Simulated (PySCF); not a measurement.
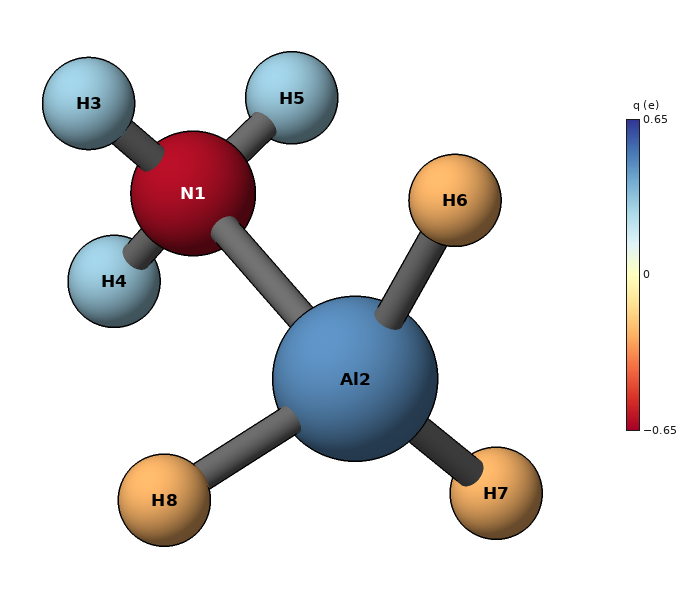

Atoms are coloured by their IAO charges. Computed geometry: GFN2-xTB optimisation. No frequency run is at hand to confirm it as a minimum. Method: PBE0/pcSseg-1, gas phase (PySCF 2.14.0).

Give the IAO charges atom by atom.

```tsv
atom	value (e)
N1	−0.61
Al2	0.45
H3	0.29
H4	0.29
H5	0.29
H6	−0.24
H7	−0.24
H8	−0.24
```

The geometry is semi-empirical. Around Al such bond lengths and angles can be off by a tenth of an ångström or more and by several degrees, and values that hang on the shape move with them.

Timing: the PBE0/pcSseg-1 NMR shielding run behind this (8 atoms in its input) needed 3.2 s (wall time) on one thread (processor not recorded).
